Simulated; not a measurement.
**Minibands of MgI2/CdBr2 superlattices**

How do the layer thicknesses change the gap of MgI2/CdBr2? The crystals are MgI2 1T layers and CdBr2 1T layers, on a common net of side 4.0 Å (-3.9 % and +0.0 % against typed lattice constants near PBE's). Layer spacings come from each crystal relaxed along the normal on that net, and the joins take the mean spacing. The stacks are then relaxed. The first steps treat the bulk crystals alone. r2SCAN has lattice constants of its own, so the true strain differs.

Program: an electronic-structure code. Level of theory: r2SCAN+D3(BJ) DFT, plane waves, PAW files, in the first sound run; inputs show where later runs differ. Results are calculated unless marked as measured.

## Step 1: Starting point

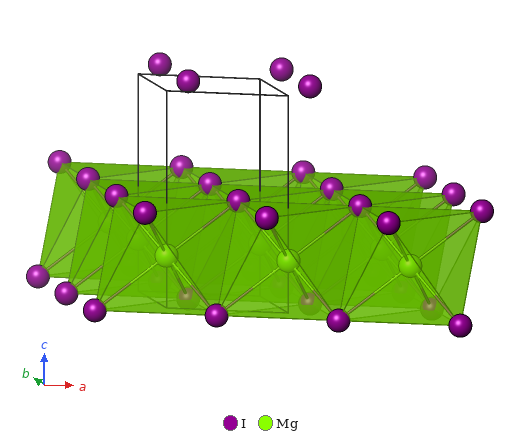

The cell as given, slightly off an axis (iodine purple, magnesium green). 2×2×1 cells are drawn. Bonds to atoms that aren't drawn are left out. Some periodic images of atoms are drawn too.

As a file:

```cif
data_structure
_symmetry_space_group_name_H-M 'P-3m1'
_symmetry_Int_Tables_number 164
_cell_length_a 4.0000
_cell_length_b 4.0000
_cell_length_c 6.8800
_cell_angle_alpha 90.000
_cell_angle_beta 90.000
_cell_angle_gamma 120.000
_cell_volume 95.33
loop_
_atom_site_label
_atom_site_type_symbol
_atom_site_symmetry_multiplicity
_atom_site_Wyckoff_symbol
_atom_site_fract_x
_atom_site_fract_y
_atom_site_fract_z
_atom_site_occupancy
I1 I 2 d 0.33333 0.66667 0.75872 1
Mg1 Mg 1 a 0.00000 0.00000 0.00000 1
```

## Step 2: Relaxing along the normal, strain -0.0385, crystal MgI2 1T layers

The crystal is held to the common net and relaxed along the normal.

input.yaml

```yaml
crystal:
  lattice:
    - [4.0, 0.0, 0.0]
    - [-2.0, 3.4641016151, 0.0]
    - [0.0, 0.0, 6.88]
  atoms:
    - { symbol: I, position: [0.3333333333, 0.6666666667, 0.0] }
    - { symbol: Mg, position: [0.0, 0.0, 0.2412790698] }
    - { symbol: I, position: [0.6666666667, 0.3333333333, 0.4825581395] }
kpoints:
  mp_grid: { grid: [8, 8, 4] }
scf:
  occupations: { method: fixed }
  max_iter: 120
hamiltonian:
  xc: r2scan
  dispersion: d3bj
output: {}
relax:
  f_tol: 0.01
  max_steps: 40
  cell: { fix: [a, b, angles] }
```

Command:

```sh
$ dft run input.yaml --threads 4 --pin off --max-ram 10240MiB --backend cpu --events-out ev --progress --plain --runs-dir out
```

Numbers of over 12 decimals in the logs are rounded to 6 here.

Output:

```text
Warning: the engine holds no damping parameters fitted to this dispersion correction and functional, so the run takes those fitted to r2scan beside the three-body term, which d3bj leaves out (hamiltonian.dispersion, under Limitations)
Engine: dft, x86_64-unknown-linux-gnu
Pseudopotentials: kind: paw
Pseudopotential: I, paw, valence charge 17, recommended cutoff 500 eV (meta_gga), I.paw
Pseudopotential: Mg, paw, valence charge 10, recommended cutoff 500 eV (meta_gga), Mg.paw
Functional definition: r2SCAN
  parameter k0 = 0.174
  parameter k1 = 0.065
  parameter a1 = 4.9479
  exchange = r2scan_x(k0 = k0, k1 = k1, a1 = a1)
  correlation = r2scan_c
Crystal: 3 atoms, lattice volume = 95.332 Å³
Basis set: ecut = 500 eV, 2431 PW (Γ), exchange–correlation on 120×120×216 points (64 copies of the dense FFT grid, shifted against one another)
Bands: 27, of which v1, the nominal top of the filled ones, is band 22 counted from 1 (21 counted from 0)
Symmetry: 12 space group operations
Space group: P-3m1 (ITA 164), of the structure as read, at distance tolerance 4.6e-5 Å
k-points: 35 of 256
Non-local potential: I, projectors of the file, l = 0: 2, l = 1: 2, l = 2: 2, l = 3: 2
Non-local potential: Mg, projectors of the file, l = 0: 3, l = 1: 2, l = 2: 1
PAW form: soft (Blöchl's): semilocal exchange-correlation on the pseudo side does not see the compensation charge
PAW frozen core: I, regenerated for the run's functional (the file was generated under x = pbe(κ = 0.804, μ = 0.219515), c = pbe(β = 0.066725))
PAW frozen core: Mg, regenerated for the run's functional (the file was generated under x = pbe(κ = 0.804, μ = 0.219515), c = pbe(β = 0.066725))
PAW one-centre angular grid: I, 590 points (default); XC on 160 Gauss nodes
PAW one-centre angular grid: Mg, 302 points (default); XC on 224 Gauss nodes
Initial density: superposition of atomic densities (neutral atoms: chi_scale 0, normalization atom), corrected by the library's trained network
Initial wavefunctions: pseudopotential atomic-orbital guess
Functional: x = r2scan, c = r2scan; τ floored in thin density (d = 2e-4 eV/Å³)
SCF iter   1: F=—  HF=-16986.435061 eV  |F-HF|=—  |Δ(HF+E_count)|=         —  Δρ=4.32e-3  dr2=1.32e-2  dr2_τ=3.18e-3  ethr=1.77e-3  ⟨swp⟩=5.0  Hψ=3623  notcnv=0  defer=92
preconditioner: auto → Resta (q_TF=auto, 2.398 Å⁻¹)  ε∞=2.8  [insulator: Δε(μ)=4.136 eV  Ē_g=11.220 eV  n_scr=22 (ndim 8)  ℏωp=15.2 eV  f_vac=0.088  ε∞_Penn≈2.8]
SCF iter   2: F=—  HF=-16986.480001 eV  |F-HF|=—  |Δ(HF+E_count)|=   4.49e-2  Δρ=2.02e-3  dr2=4.23e-3  dr2_τ=6.70e-5  ethr=2.99e-5  ⟨swp⟩=3.0  Hψ=2136  notcnv=0  defer=105
SCF iter   3: F=—  HF=-16986.480018 eV  |F-HF|=—  |Δ(HF+E_count)|=   1.71e-5  Δρ=5.53e-4  dr2=2.75e-4  dr2_τ=1.13e-5  ethr=9.62e-6  ⟨swp⟩=3.5  Hψ=1769  notcnv=0  defer=70
automatic band count: iteration 3 solves 26 bands in place of 27: the levels show a gap, and the empty bands left out lie too high to hold charge; the band table lists the bands solved (type scf.n_extra_bands for more)
SCF iter   4: F=—  HF=-16986.480093 eV  |F-HF|=—  |Δ(HF+E_count)|=   7.55e-5  Δρ=1.25e-4  dr2=1.39e-5  dr2_τ=3.36e-7  ethr=6.25e-7  ⟨swp⟩=2.8  Hψ=1612  notcnv=0  defer=70
SCF iter   5: F=—  HF=-16986.480097 eV  |F-HF|=—  |Δ(HF+E_count)|=   3.68e-6  Δρ=2.24e-5  dr2=5.89e-7  dr2_τ=1.86e-8  ethr=3.17e-8  ⟨swp⟩=2.7  Hψ=1505  notcnv=0  defer=70
SCF iter   6: F=-16986.480097 eV  HF=-16986.480097 eV  |F-HF|=3.15e-9  |Δ(HF+E_count)|=   1.17e-8  Δρ=6.31e-6  dr2=3.63e-8  dr2_τ=1.34e-9  ethr=2.27e-10  ⟨swp⟩=5.1  Hψ=3247  notcnv=0
SCF 1 converged in 6 iterations: F = -16986.480097 eV  dr2 = 3.63e-8
  greatest PAW one-centre occupation: 1.000 electrons in one spin orbital (limit 2), on the Mg atom at site 1 (counted from 0), in its partial waves of l = 0
relax step   1: F+E_penalty+E_count = -16986.48009700 eV  Δ(F+E_penalty+E_count) = +0.000e0 eV  max|allowed force component| = 3.365e-1 eV/Å  Δτ_max = 0.0000 Å  P = +3.090 GPa  Ω = 95.332 Å³  fix = [a, b, alpha, beta, gamma]  reactions: a +3.603, b +3.603 GPa  (6 SCF iters, dr2 threshold 1.00e-7 eV, accepted)
Crystal: 3 atoms, lattice volume = 95.988 Å³
Initial density: handed on by an earlier stage of this run
Initial wavefunctions: those handed on with the density
iter 1 solved again at ethr=2.88e-5 eV; its pass at ethr=3.10e-3 eV (dr2=1.27e-2 eV) is discarded
SCF iter   1: F=—  HF=-16986.423857 eV  |F-HF|=—  |Δ(HF+E_count)|=         —  Δρ=4.27e-3  dr2=1.43e-2  dr2_τ=1.41e-1  ethr=2.88e-5  ⟨swp⟩=2.1  Hψ=4455  notcnv=0  defer=70
automatic band count: iteration 1 solves 26 bands in place of 27: the levels show a gap, and the empty bands left out lie too high to hold charge; the band table lists the bands solved (type scf.n_extra_bands for more)
preconditioner: auto → Resta (q_TF=auto, 2.396 Å⁻¹)  ε∞=3.0  [insulator: Δε(μ)=3.945 eV  Ē_g=10.631 eV  n_scr=22 (ndim 8)  ℏωp=15.2 eV  f_vac=0.053  ε∞_Penn≈3.0]
SCF iter   2: F=—  HF=-16986.475340 eV  |F-HF|=—  |Δ(HF+E_count)|=   5.15e-2  Δρ=2.64e-3  dr2=4.07e-3  dr2_τ=4.39e-5  ethr=2.88e-5  ⟨swp⟩=4.3  Hψ=1921  notcnv=0  defer=70
SCF iter   3: F=—  HF=-16986.475654 eV  |F-HF|=—  |Δ(HF+E_count)|=   3.14e-4  Δρ=4.31e-4  dr2=3.48e-4  dr2_τ=5.95e-6  ethr=9.24e-6  ⟨swp⟩=2.1  Hψ=1189  notcnv=0  defer=70
SCF iter   4: F=—  HF=-16986.475698 eV  |F-HF|=—  |Δ(HF+E_count)|=   4.40e-5  Δρ=2.00e-4  dr2=3.36e-5  dr2_τ=4.30e-7  ethr=7.91e-7  ⟨swp⟩=2.0  Hψ=1222  notcnv=0  defer=70
SCF iter   5: F=—  HF=-16986.475708 eV  |F-HF|=—  |Δ(HF+E_count)|=   9.59e-6  Δρ=4.07e-5  dr2=1.80e-6  dr2_τ=5.54e-8  ethr=7.63e-8  ⟨swp⟩=2.0  Hψ=1190  notcnv=0  defer=68
SCF iter   6: F=-16986.475708 eV  HF=-16986.475708 eV  |F-HF|=7.86e-8  |Δ(HF+E_count)|=   3.80e-7  Δρ=9.76e-6  dr2=6.36e-8  dr2_τ=1.72e-9  ethr=6.82e-10  ⟨swp⟩=5.9  Hψ=3711  notcnv=0
SCF 2 converged in 6 iterations: F = -16986.475708 eV  dr2 = 6.36e-8
relax step   2: F+E_penalty+E_count = -16986.47570806 eV  Δ(F+E_penalty+E_count) = +4.389e-3 eV  max|allowed force component| = 3.805e-1 eV/Å  Δτ_max = 0.0995 Å  P = +1.081 GPa  Ω = 95.988 Å³  energy of the carried Pulay correction = -1.124e-4 eV  fix = [a, b, alpha, beta, gamma]  (6 SCF iters, dr2 threshold 3.00e-7 eV, rejected (line search))
Crystal: 3 atoms, lattice volume = 96.466 Å³
Basis set: ecut = 500 eV, 2443 PW (Γ), exchange–correlation on 120×120×216 points (64 copies of the dense FFT grid, shifted against one another)
iter 1 solved again at ethr=1.79e-5 eV; its pass at ethr=3.10e-3 eV (dr2=7.89e-3 eV) is discarded
SCF iter   1: F=—  HF=-16986.455012 eV  |F-HF|=—  |Δ(HF+E_count)|=         —  Δρ=2.93e-3  dr2=6.91e-3  dr2_τ=6.53e-2  ethr=1.79e-5  ⟨swp⟩=2.1  Hψ=4117  notcnv=0  defer=70
automatic band count: iteration 1 solves 26 bands in place of 27: the levels show a gap, and the empty bands left out lie too high to hold charge; the band table lists the bands solved (type scf.n_extra_bands for more)
preconditioner: auto → Resta (q_TF=auto, 2.394 Å⁻¹)  ε∞=3.0  [insulator: Δε(μ)=4.043 eV  Ē_g=10.729 eV  n_scr=22 (ndim 8)  ℏωp=15.1 eV  f_vac=0.086  ε∞_Penn≈3.0]
SCF iter   2: F=—  HF=-16986.499226 eV  |F-HF|=—  |Δ(HF+E_count)|=   4.42e-2  Δρ=1.75e-3  dr2=1.57e-3  dr2_τ=1.72e-5  ethr=1.57e-5  ⟨swp⟩=3.7  Hψ=1367  notcnv=0  defer=70
SCF iter   3: F=—  HF=-16986.499473 eV  |F-HF|=—  |Δ(HF+E_count)|=   2.47e-4  Δρ=3.54e-4  dr2=1.65e-4  dr2_τ=4.64e-6  ethr=3.57e-6  ⟨swp⟩=2.0  Hψ=1251  notcnv=0  defer=70
SCF iter   4: F=—  HF=-16986.499505 eV  |F-HF|=—  |Δ(HF+E_count)|=   3.14e-5  Δρ=1.13e-4  dr2=1.12e-5  dr2_τ=1.93e-7  ethr=3.75e-7  ⟨swp⟩=2.0  Hψ=1225  notcnv=0  defer=70
SCF iter   5: F=—  HF=-16986.499508 eV  |F-HF|=—  |Δ(HF+E_count)|=   3.69e-6  Δρ=2.81e-5  dr2=8.36e-7  dr2_τ=2.74e-8  ethr=2.55e-8  ⟨swp⟩=2.0  Hψ=1189  notcnv=0  defer=69
SCF iter   6: F=—  HF=-16986.499510 eV  |F-HF|=—  |Δ(HF+E_count)|=   1.10e-6  Δρ=5.91e-6  dr2=2.42e-8  dr2_τ=6.11e-10  ethr=1.90e-9  ⟨swp⟩=2.0  Hψ=1645  notcnv=0  defer=68
SCF iter   7: F=—  HF=-16986.499510 eV  |F-HF|=—  |Δ(HF+E_count)|=   3.45e-8  Δρ=1.79e-6  dr2=2.13e-9  dr2_τ=9.15e-11  ethr=5.49e-11  ⟨swp⟩=2.0  Hψ=1645  notcnv=0  defer=68
SCF iter   8: F=—  HF=-16986.499510 eV  |F-HF|=—  |Δ(HF+E_count)|=   2.02e-9  Δρ=3.16e-7  dr2=7.38e-11  dr2_τ=2.21e-12  ethr=4.85e-12  ⟨swp⟩=2.0  Hψ=1190  notcnv=0  defer=68
SCF iter   9: F=-16986.499510 eV  HF=-16986.499510 eV  |F-HF|=7.28e-12  |Δ(HF+E_count)|=  5.82e-11  Δρ=9.11e-8  dr2=4.99e-12  dr2_τ=8.40e-14  ethr=1.00e-12  ⟨swp⟩=7.0  Hψ=4534  notcnv=0
SCF 3 converged in 9 iterations: F = -16986.499510 eV  dr2 = 4.99e-12
relax step   3: F+E_penalty+E_count = -16986.49950961 eV  Δ(F+E_penalty+E_count) = -1.941e-2 eV  max|allowed force component| = 1.155e-2 eV/Å  Δτ_max = 0.0323 Å  P = +1.996 GPa  Ω = 96.466 Å³  energy of the carried Pulay correction = -1.939e-4 eV  fix = [a, b, alpha, beta, gamma]  reactions: a +2.827, b +2.827 GPa  (9 SCF iters, accepted)
[...]
relax step   4: F+E_penalty+E_count = -16986.50022385 eV  Δ(F+E_penalty+E_count) = -7.142e-4 eV  max|allowed force component| = 3.948e-3 eV/Å  Δτ_max = 0.0079 Å  P = +1.833 GPa  Ω = 97.226 Å³  energy of the carried Pulay correction = -3.226e-4 eV  fix = [a, b, alpha, beta, gamma]  reactions: a +2.724, b +2.724 GPa  (4 SCF iters, dr2 threshold 2.77e-7 eV, accepted)
[...]
relax step   5: F+E_penalty+E_count = -16986.50024474 eV  Δ(F+E_penalty+E_count) = -2.089e-5 eV  max|allowed force component| = 1.421e-3 eV/Å  Δτ_max = 0.0037 Å  P = +1.807 GPa  Ω = 97.462 Å³  energy of the carried Pulay correction = -3.624e-4 eV  fix = [a, b, alpha, beta, gamma]  reactions: a +2.708, b +2.708 GPa  (5 SCF iters, dr2 threshold 6.30e-9 eV, accepted)
Initial wavefunctions: pseudopotential atomic-orbital guess (no wavefunctions were taken with the density)
iter 1 solved again at ethr=5.17e-7 eV; its pass at ethr=3.10e-3 eV (dr2=2.28e-4 eV) is discarded
SCF iter   1: F=—  HF=-16986.500124 eV  |F-HF|=—  |Δ(HF+E_count)|=         —  Δρ=1.60e-4  dr2=5.41e-7  dr2_τ=3.58e-7  ethr=5.17e-7  ⟨swp⟩=3.7  Hψ=5969  notcnv=0  defer=105
preconditioner: auto → Resta (q_TF=auto, 2.390 Å⁻¹)  ε∞=2.8  [insulator: Δε(μ)=4.066 eV  Ē_g=11.092 eV  n_scr=22 (ndim 8)  ℏωp=15.0 eV  f_vac=0.091  ε∞_Penn≈2.8]
SCF iter   2: F=—  HF=-16986.500563 eV  |F-HF|=—  |Δ(HF+E_count)|=   4.39e-4  Δρ=8.08e-5  dr2=1.37e-7  dr2_τ=2.23e-6  ethr=1.23e-9  ⟨swp⟩=3.3  Hψ=1852  notcnv=0  defer=105
SCF iter   3: F=—  HF=-16986.500630 eV  |F-HF|=—  |Δ(HF+E_count)|=   6.73e-5  Δρ=7.74e-6  dr2=7.13e-9  dr2_τ=1.85e-8  ethr=3.11e-10  ⟨swp⟩=3.0  Hψ=1896  notcnv=0  defer=105
SCF iter   4: F=—  HF=-16986.500630 eV  |F-HF|=—  |Δ(HF+E_count)|=   5.80e-7  Δρ=9.46e-7  dr2=4.99e-10  dr2_τ=5.75e-11  ethr=1.62e-11  ⟨swp⟩=2.0  Hψ=1505  notcnv=0  defer=105
SCF iter   5: F=-16986.500630 eV  HF=-16986.500630 eV  |F-HF|=2.91e-11  |Δ(HF+E_count)|=   1.76e-9  Δρ=1.87e-7  dr2=2.94e-11  dr2_τ=1.55e-12  ethr=1.00e-12  ⟨swp⟩=5.1  Hψ=4752  notcnv=0
SCF 6 converged in 5 iterations: F = -16986.500630 eV  dr2 = 2.94e-11
relax step   6: F+E_penalty+E_count = -16986.50063049 eV  Δ(F+E_penalty+E_count) = -3.858e-4 eV  max|allowed force component| = 1.533e-3 eV/Å  Δτ_max = 0.0000 Å  P = +1.807 GPa  Ω = 97.462 Å³  fix = [a, b, alpha, beta, gamma]  reactions: a +2.708, b +2.708 GPa  stress off target by 5.57e-3 GPa on what of the cell is left free  SCF on the basis re-selected at this cell (its energy is not comparable with the rows above)  (5 SCF iters)
basis re-selected at this cell: Δ(F+E_penalty+E_count) = -3.858e-4 eV, ΔP = +0.001 GPa vs the last step (what re-selecting the basis moved, of the pressure what is left beyond the Pulay correction that the steps carried, after the strain that the cell walked since its last selection, with what the two solves' SCF thresholds leave and, on support functions, any second-order correction that the steps lacked; it is no m [...]
SCF converged after 5 iterations
Free energy (F): -16986.500630 eV
Harris-Foulkes:  -16986.500630 eV  (|F-HF|=2.91e-11)
Internal energy: -16986.500630 eV  (E = F + TS)
E sigma→0 (E₀):  -16986.500630 eV
Fermi energy:    5.365675 eV
--- Per-component energies (eV) ---
  E_band       = -1144.419138
  E_kinetic    = 454.854798
  E_local      = -5729.535294  (includes V_loc(G=0)·N_el)
  E_nonlocal   = -84.894861
  E_hartree    = 2708.622878
  E_xc         = -270.044458
  E_vxc        = -319.862995  (∫ρ·V_xc dr)
  E_paw        = -9975.016277  (= ΣΔE_a)
  E_vpaw       = -900.936412  (= ΣTr[D̂ρ^β])
  E_aug_tail   = -0.000066  (compensation charges beyond the density's cutoff)
  E_vtau       = 18.709977  (kinetic-family band-sum trace: ∫τ·v_τ [+ j·A + Jᵃ·Aᵃ] dr)
  E_ewald      = -4090.152340
  E_disp       = -0.454908  (pairwise vdW)
  E_core_change = 0.119898  (= ΣΔE_core)
  E_smearing   = -0.000000  (= −TS)
  E_closure    = 0.000000  (closes the sum)
  Σ components = -16986.500630   (vs F -16986.500630, Δ=0.00e0)
--- Forces (eV/Å), atoms counted from 1 ---
  atom   1  I     -0.00000000     0.00000000     0.00153345
  atom   2  Mg    -0.00000000     0.00000000     0.00000000
  atom   3  I     -0.00000000    -0.00000000    -0.00153345
  max |Σ_I F_I| component: 4.63e-18 eV/Å
--- Stress (GPa, compression-positive) ---
        2.708404       0.000000       0.000000
        0.000000       2.708404       0.000000
        0.000000       0.000000       0.005573
  P = ⅓ Tr σ = 1.8075 GPa (18.075 kbar)
--- Relaxed structure (5 steps of the walk, 4 accepted, 1 SCFs on fresh bases) ---
  F+E_penalty+E_count = -16986.50063049 eV   max|allowed force component| = 1.533e-3 eV/Å   (the final SCF, on the basis selected at the relaxed cell)
  cell:  # Å, volume = 97.4618 Å³
    - [4.000000, 0, 0]
    - [-2.000000, 3.464102, 0]
    - [0, 0, 7.033700]
  atoms:
    - { symbol: I, position: [0.333333, 0.666667, -0.00302628] }
    - { symbol: Mg, position: [0, 0, 0.241279] }
    - { symbol: I, position: [0.666667, 0.333333, 0.485584] }
```

Run time: 6.4 s. Hardware: 4 threads of AMD EPYC 9R45, shared host; peak memory 0.73 GiB; 21 s of CPU time.

Relaxation path:

```csv
step,energy less that of the first step (eV),largest force component (eV/Å),pressure (GPa),volume (Å³)
1,0.0000,0.3365,3.09,95.33
2,0.0044,0.3805,1.08,95.99
3,-0.0194,0.0115,2.00,96.47
4,-0.0201,0.0039,1.83,97.23
5,-0.0201,0.0014,1.81,97.46
6*,-0.0205,0.0015,1.81,97.46
```

Relaxation steps marked * repeat the geometry before them on a plane-wave basis chosen anew for their cell, so energy and pressure can jump there. Relaxation step 2 was tried and not accepted.

Forces are held to the 12 operations that the run works with; a distortion that breaks them can't arise in this run.

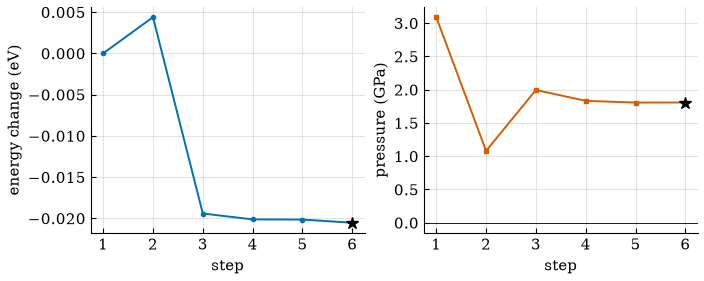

Energy and pressure along the relaxation. Stars mark steps on a basis chosen anew.

```csv
"conventional cell, symmetrised",before,after,change
a (Å),4.000,4.000,-0.0 %
b (Å),4.000,4.000,-0.0 %
c (Å),6.880,7.034,+2.2 %
volume (Å³/atom),31.78,32.49,+2.2 %
```

The atoms that moved most (Å, as changes of fractional coordinates times the final cell):

```csv
atom,dx,dy,dz,length
I1,0.000,0.000,-0.021,0.021
I3,0.000,0.000,0.021,0.021
```

Final coordinates:

```cif
data_structure
_symmetry_space_group_name_H-M 'P 1'
_symmetry_Int_Tables_number 1
_cell_length_a 4.0000
_cell_length_b 4.0000
_cell_length_c 7.0337
_cell_angle_alpha 90.000
_cell_angle_beta 90.000
_cell_angle_gamma 120.000
_cell_volume 97.46
loop_
_atom_site_label
_atom_site_type_symbol
_atom_site_fract_x
_atom_site_fract_y
_atom_site_fract_z
_atom_site_occupancy
I1 I 0.33333 0.66667 0.99697 1
Mg2 Mg 0.00000 0.00000 0.24128 1
I3 I 0.66667 0.33333 0.48558 1
```

Numbers from this step:

```
free energy  : -16986.5006 eV
Fermi energy : 5.366 eV
pressure     : 1.807 GPa
```

The relaxation ends with a largest force component of 0.0015 eV/Å.

## Step 3: The bulk crystal and its band edges, strain -0.0385, crystal MgI2 1T layers

This step: r2SCAN DFT, plane waves, PAW files.

The band edges of this cell are searched, off the mesh as well.

input.yaml

```yaml
crystal:
  lattice:
    - [4.0, 0.0, 0.0]
    - [-2.0, 3.4641016151, 0.0]
    - [0.0, 0.0, 7.0336998407]
  atoms:
    - { symbol: I, position: [0.3333333333, 0.6666666667, -0.0030262846] }
    - { symbol: Mg, position: [0.0, 0.0, 0.2412790698] }
    - { symbol: I, position: [0.6666666667, 0.3333333333, 0.4855844241] }
kpoints:
  mp_grid: { grid: [8, 8, 4] }
  band_path: { path: [VBM, CBM], npoints: 24 }
scf:
  occupations: { method: fixed }
  max_iter: 120
hamiltonian:
  xc: r2scan
output:
  eigenvalues: true
checkpoint:
  write: MgI2.run
  compress: false
  write_wavefunctions: false
```

Output:

```text
[...]
Crystal: 3 atoms, lattice volume = 97.462 Å³
Basis set: ecut = 500 eV, 2503 PW (Γ), exchange–correlation on 120×120×216 points (64 copies of the dense FFT grid, shifted against one another)
Bands: 27, of which v1, the nominal top of the filled ones, is band 22 counted from 1 (21 counted from 0)
Symmetry: 12 space group operations
[...]
k-points: 35 of 256
[...]
SCF iter   1: F=—  HF=-16986.005208 eV  |F-HF|=—  |Δ(HF+E_count)|=         —  Δρ=4.28e-3  dr2=1.28e-2  dr2_τ=2.94e-3  ethr=1.77e-3  ⟨swp⟩=5.0  Hψ=3640  notcnv=0  defer=90
[...]
SCF iter   6: F=-16986.045722 eV  HF=-16986.045722 eV  |F-HF|=9.82e-9  |Δ(HF+E_count)|=   7.10e-8  Δρ=7.23e-6  dr2=4.76e-8  dr2_τ=1.42e-9  ethr=2.27e-10  ⟨swp⟩=9.6  Hψ=4975  notcnv=0
SCF 1 converged in 6 iterations: F = -16986.045722 eV  dr2 = 4.76e-8
[...]
NSCF: frozen V_eff on 34 k-points
[...]
SCF converged after 6 iterations
Free energy (F): -16986.045722 eV
[...]
Internal energy: -16986.045722 eV  (E = F + TS)
E sigma→0 (E₀):  -16986.045722 eV
Fermi energy:    5.365719 eV
[...]
--- Band table (eV; the first three rows and the last of 35) ---
  k-point 0: bands = [... 18 lower, 4.9945, 4.9945, 5.3657, 5.3657, 10.0633, 11.0373, 12.9290, 12.9290, ... 1 higher]
  k-point 1: bands = [... 18 lower, 5.0317, 5.0317, 5.3260, 5.3260, 10.6592, 11.0958, 12.8416, 12.8416, ... 1 higher]
  k-point 2: bands = [... 18 lower, 5.0836, 5.0836, 5.2716, 5.2716, 11.1368, 11.1803, 12.7680, 12.7680, ... 1 higher]
  k-point 34: bands = [... 18 lower, 2.5956, 2.9986, 4.3911, 4.4603, 10.4641, 11.2996, 11.5419, 13.0795, ... 1 higher]
```

Wall time 3.8 s (4 threads); peak memory 0.66 GiB.

In the SCF lines HF is the Harris–Foulkes energy and dr2 the Hartree energy of the density residual, in eV; the loop may stop once dr2 is under the threshold and the program's other checks hold. Hψ counts applications of the Hamiltonian.

Numbers from this step:

```
free energy         : -16986.0457 eV
gap on the k-mesh   : 4.066 eV
gap on path         : 4.028 eV, by band count; negative where bands overlap
edge places on path : 0, 0.9142 1/A along the path
```

The electronic bands at the labelled points (eV, zero at the Fermi level (highest filled level under fixed occupations); v1 is the highest filled band, c1 the lowest empty one):

```csv
point,v4,v3,v2,v1,c1,c2,c3,c4
VBM,-0.37,-0.37,0.00,0.00,4.70,5.67,7.56,7.56
CBM,-1.77,-1.31,-1.11,-0.74,4.03,5.50,6.13,6.55
```

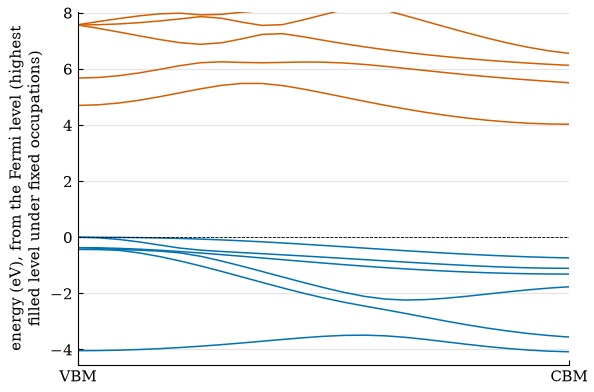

Electronic bands along the path; lines of filled and empty bands in two colours.

The searched edges give 4.03 eV, under the 4.07 eV of the mesh, which misses an edge.

[end of part 1 of 4]

[Logs are printed without paths, hosts, clocks, repeated set-up lines and the standing remarks that a program may print on its own settings, such as how far it seeks lower states.]

[Hosts, paths, dates, database ids (printed as entryN), source tags and the programs' standing remarks are cut or masked in the printed files.]
